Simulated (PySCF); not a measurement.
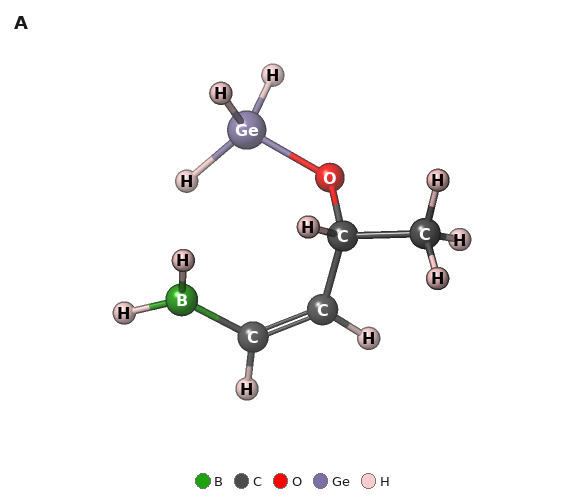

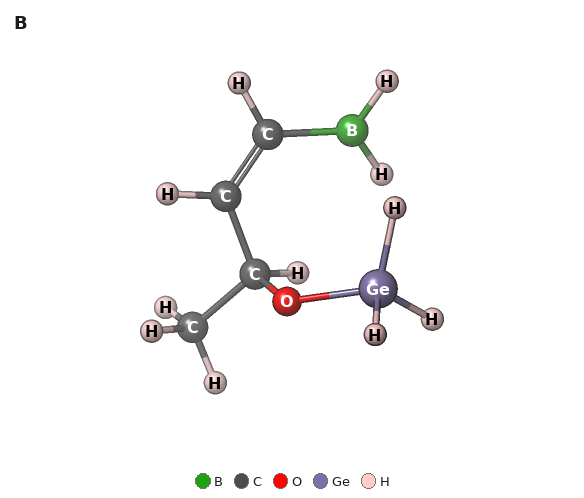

Atoms fade into the background with distance from the viewer. The computed structure is the end point of a GFN2-xTB optimisation. No frequency run is at hand to confirm it as a minimum.

Question: How are A and B related: the same structure turned, mirror images, conformers, diastereomers or constitutional isomers?

Answer: They are enantiomers, mirror images that no rotation superimposes: A is B/C=C\[C@@H](C)[O][GeH3] (), B is B/C=C\[C@H](C)[O][GeH3] (). Their energies are equal.

The TDDFT B3LYP/def2-SVPD run behind this (18 atoms in its input) took 2.1 min on one thread of Arm Neoverse N1, with a peak memory of 0.97 GiB. The host was shared, so the time is rough.
